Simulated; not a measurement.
# Band structure of honeycomb CdO monolayer

Honeycomb CdO monolayer, with a = 3.658 Å in the plane. The bands below were taken from a PBE calculation by the program (a plane-wave cutoff of 420 eV and 18 × 18 × 1 k-points). Zero is the top of the valence band.

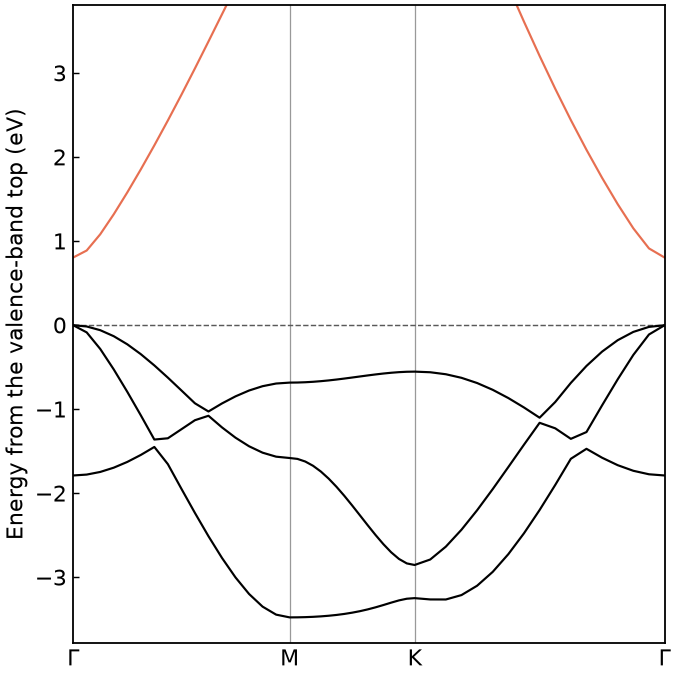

Both band edges lie at Γ on this path. The gap is 0.81 eV and direct on this path, to within 0.01 eV. The top valence bands (3 of them) reach down to −3.5 eV. Gaps from PBE tend to fall short of measured ones, often by a third or more. The run leaves out spin–orbit coupling, which splits some of these bands by up to a few tenths of an eV.

| point | highest filled (eV) | lowest empty (eV) | difference (eV) |
| --- | --- | --- | --- |
| Γ | 0.00 | 0.81 | 0.81 |
| M | −0.68 | 4.94 | 5.63 |
| K | −0.55 | 5.86 | 6.41 |

Some of these levels lie outside the frame of the plot.

Cost of the run (SCF, bands and DOS, PBE-D3(BJ), CdO, 2 atoms, k-mesh 18×18×1, cutoff 420 eV): 24 s of wall time on 2 threads of Intel Xeon at 2.50GHz (Skylake/Cascade Lake), shared host.
